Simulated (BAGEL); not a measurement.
**CH3BrMg (SMILES [CH3][Mg][Br]) at PBE0/cc-pVDZ (density fitting with qzvpp-jkfit)**

What is the energy change on altering one bond length of CH3BrMg at PBE0/cc-pVDZ (density fitting with qzvpp-jkfit)? 

The calculation is run with BAGEL 1.2.2.

3 further runs of the same task are left out: 3 that didn't finish.

### 1 The system as given

CH3BrMg: 6 atoms, total charge 0, spin state singlet. As SMILES, `[CH3][Mg][Br]`. The shape is that of a PBE0-D4/def2-TZVP optimisation.

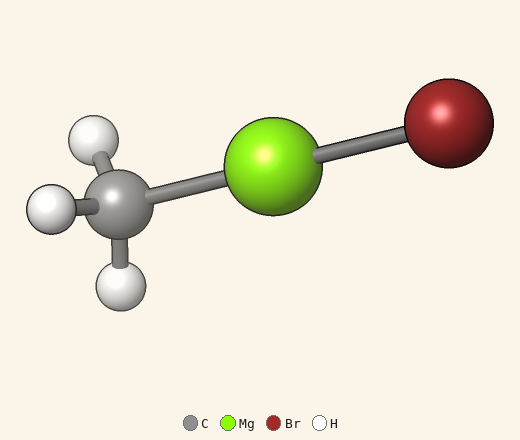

Viewed from a chosen angle; carbon grey, magnesium green, bromine red, hydrogen white.

### 2 The energy at PBE0/cc-pVDZ (density fitting with qzvpp-jkfit)

job.json

```json
{ "bagel": [

{
  "title": "molecule",
  "basis": "cc-pvdz.json",
  "df_basis": "qzvpp-jkfit",
  "angstrom": true,
  "geometry": [
    { "atom": "C", "xyz": [   -0.585100,    0.487000,   -0.428300 ] },
    { "atom": "Mg", "xyz": [    0.805100,   -0.681600,    0.559300 ] },
    { "atom": "Br", "xyz": [    2.382500,   -2.007200,    1.679800 ] },
    { "atom": "H", "xyz": [   -1.483300,   -0.085400,   -0.676800 ] },
    { "atom": "H", "xyz": [   -0.180100,    0.884800,   -1.363200 ] },
    { "atom": "H", "xyz": [   -0.897100,    1.338500,    0.183000 ] }
  ]
},
{ "title": "ks", "xc_func": "pbe0" },
{ "title": "print", "file": "orbitals.molden", "orbitals": true }

]}
```

The basis set cc-pVDZ is read from a file made from the Basis Set Exchange's data (not shown).

The run is started by

```
$ BAGEL_NUM_THREADS=1 BAGEL job.json > job.out
```

Output:

```text
* using 1 threads per process

  ===============================================================
  ===============================================================

  *** Geometry ***

  { "atom" : "C", "xyz" : [     -1.105679,      0.920297,     -0.809370 ] },
  { "atom" : "Mg", "xyz" : [      1.521419,     -1.288037,      1.056924 ] },
  { "atom" : "Br", "xyz" : [      4.502272,     -3.793058,      3.174362 ] },
  { "atom" : "H", "xyz" : [     -2.803031,     -0.161383,     -1.278967 ] },
  { "atom" : "H", "xyz" : [     -0.340340,      1.672030,     -2.576075 ] },
  { "atom" : "H", "xyz" : [     -1.695273,      2.529398,      0.345820 ] },

  Number of auxiliary basis functions:      507

  Since a DF basis is specified, we compute 2- and 3-index integrals:
    o Being stored without compression. Storage requirement is 0.022 GB

  Number of basis functions:       74
  Number of electrons      :       56

    * METHOD: MOLECULE                             0.21

  *** Kohn-Sham DFT ***

    * Removing 9360 points whose weight is below 1.00e-10
    * Grid points: 80076

  === Nuclear Repulsion ===
   166.4213767489

       - DIIS with orbital gradients will be used.

  === KS iteration (pbe0 / cc-pvdz.json) ===
      0      -2776.69335740          0.04530874           0.27
      1      -2599.97431423          0.22395204           0.26
      2      -2671.58299906          0.28047805           0.26
      3      -2779.97217445          0.06082626           0.26
      4      -2603.63974299          0.20835352           0.26
      5      -2608.60940550          0.19942092           0.26
      6      -2609.62081076          0.19913974           0.26
      7      -2610.58562173          0.19982425           0.26
      8      -2611.42404577          0.20011936           0.26
      9      -2684.40941688          0.06148010           0.26
     10      -2599.59438385          0.20598289           0.26
     11      -2597.84144953          0.20838939           0.26
     12      -2597.91262219          0.20652759           0.26
     13      -2608.39042356          0.19705983           0.26
     14      -2616.26544787          0.18469444           0.27
     15      -2659.89622941          0.08970523           0.26
     16      -2795.63644302          0.09464647           0.26
     17      -2802.45285638          0.08510368           0.26
     18      -2800.91366879          0.09645812           0.26
     19      -2801.01301029          0.11026606           0.26
     20      -2787.17707608          0.09170079           0.26
     21      -2750.15299380          0.08988980           0.26
     22      -2813.14314290          0.03527793           0.26
     23      -2813.58436077          0.01207573           0.26
     24      -2813.72221043          0.00422420           0.27
     25      -2813.73206614          0.00082612           0.26
     26      -2813.73238497          0.00026516           0.27
     27      -2813.73243210          0.00003612           0.27
     28      -2813.73243281          0.00000673           0.27
     29      -2813.73243285          0.00000150           0.27
     30      -2813.73243285          0.00000011           0.27
     31      -2813.73243285          0.00000004           0.27
     32      -2813.73243285          0.00000001           0.27
     33      -2813.73243285          0.00000001           0.27
    * SCF iteration converged.

    * Permanent dipole moment:
           (    0.573237,    -0.481558,     0.407138) a.u.

    * METHOD: KS                                   9.30

    * METHOD: PRINT                                0.01

  ===============================================================
```

Wall time 9.9 s (1 thread of Arm Neoverse V2, shared host); peak memory 0.33 GiB.

### 3 The distorted shape, same level

dft.json

```json
{ "bagel": [

{
  "title": "molecule",
  "basis": "cc-pvdz.json",
  "df_basis": "qzvpp-jkfit",
  "angstrom": true,
  "geometry": [
    { "atom": "C", "xyz": [      -0.645842,       0.427338,      -0.288084 ] },
    { "atom": "Mg", "xyz": [       0.744358,      -0.741262,       0.699516 ] },
    { "atom": "Br", "xyz": [       2.321758,      -2.066862,       1.820016 ] },
    { "atom": "H", "xyz": [      -1.544042,      -0.145062,      -0.536584 ] },
    { "atom": "H", "xyz": [      -0.180100,       0.884800,      -1.363200 ] },
    { "atom": "H", "xyz": [      -0.957842,       1.278838,       0.323216 ] }
  ]
},

{
  "title": "ks",
  "xc_func": "pbe0"
},

{
  "title": "print",
  "file": "orbitals.molden",
  "orbitals": true
}

]}
```

The basis set cc-pVDZ is read from a file made from the Basis Set Exchange's data (not shown).

The run is started by

```
$ BAGEL_NUM_THREADS=1 BAGEL dft.json > dft.out
```

Output:

```text
* using 1 threads per process

  ===============================================================
  ===============================================================

  *** Geometry ***

  { "atom" : "C", "xyz" : [     -1.220465,      0.807552,     -0.544400 ] },
  { "atom" : "Mg", "xyz" : [      1.406633,     -1.400782,      1.321894 ] },
  { "atom" : "Br", "xyz" : [      4.387487,     -3.905803,      3.439332 ] },
  { "atom" : "H", "xyz" : [     -2.917817,     -0.274127,     -1.013997 ] },
  { "atom" : "H", "xyz" : [     -0.340340,      1.672030,     -2.576075 ] },
  { "atom" : "H", "xyz" : [     -1.810059,      2.416654,      0.610790 ] },

  Number of auxiliary basis functions:      507

  Since a DF basis is specified, we compute 2- and 3-index integrals:
    o Being stored without compression. Storage requirement is 0.022 GB

  Number of basis functions:       74
  Number of electrons      :       56

    * METHOD: MOLECULE                             0.21

  *** Kohn-Sham DFT ***

    * Removing 9147 points whose weight is below 1.00e-10
    * Grid points: 80289

  === Nuclear Repulsion ===
   165.8317489890

       - DIIS with orbital gradients will be used.

  === KS iteration (pbe0 / cc-pvdz.json) ===
      0      -2776.98720477          0.04499340           0.28
      1      -2600.94961927          0.22574180           0.27
      2      -2671.73319996          0.27989022           0.27
      3      -2780.49006620          0.06284502           0.27
      4      -2605.08570502          0.20902201           0.27
      5      -2609.97740757          0.20041780           0.27
      6      -2611.09869142          0.20006997           0.27
      7      -2611.53529875          0.20097817           0.27
      8      -2612.56716580          0.20115341           0.26
      9      -2684.98344748          0.06032762           0.27
     10      -2600.70803258          0.20866475           0.27
     11      -2600.82639071          0.20956961           0.27
     12      -2603.77340804          0.20667569           0.27
     13      -2604.45964988          0.20413468           0.27
     14      -2604.41303464          0.20424893           0.27
     15      -2660.76843272          0.10779115           0.26
     16      -2793.48506243          0.09493580           0.26
     17      -2808.75109549          0.05013898           0.26
     18      -2812.97512865          0.02628535           0.26
     19      -2813.44518580          0.01951063           0.27
     20      -2813.52942536          0.01584569           0.27
     21      -2813.65570858          0.00874116           0.27
     22      -2813.72107396          0.00098885           0.26
     23      -2813.72147825          0.00031018           0.26
     24      -2813.72152917          0.00003247           0.27
     25      -2813.72153020          0.00000406           0.27
     26      -2813.72153021          0.00000105           0.27
     27      -2813.72153021          0.00000017           0.26
     28      -2813.72153021          0.00000005           0.26
     29      -2813.72153021          0.00000000           0.26
    * SCF iteration converged.

    * Permanent dipole moment:
           (    0.580924,    -0.456988,     0.361205) a.u.

    * METHOD: KS                                   8.32

    * METHOD: PRINT                                0.01

  ===============================================================
```

Wall time 8.7 s (1 thread of Arm Neoverse V2, shared host); peak memory 0.33 GiB.

### 4 What came out

Level: PBE0/cc-pVDZ (density fitting with qzvpp-jkfit).

| quantity | value |
| --- | --- |
| first shape: total energy | -2813.73243 Eh |
| first shape: dipole moment | 2.17 D |
| first shape: HOMO energy | -7.48 eV |
| first shape: LUMO energy | -0.98 eV |
| first shape: HOMO–LUMO gap | 6.50 eV |
| distorted shape: total energy | -2813.72153 Eh |
| distorted shape: dipole moment | 2.09 D |
| distorted shape: HOMO energy | -7.49 eV |
| distorted shape: LUMO energy | -1.03 eV |
| distorted shape: HOMO–LUMO gap | 6.46 eV |
| energy change with the C1–H5 bond stretched from 1.094 to 1.258 Å | 0.297 eV |

**Reading.** With the C1–H5 bond stretched from 1.094 to 1.258 Å the energy rises by 0.30 eV (28.6 kJ/mol). The first shape isn't relaxed at this level, so the change isn't measured from a minimum.
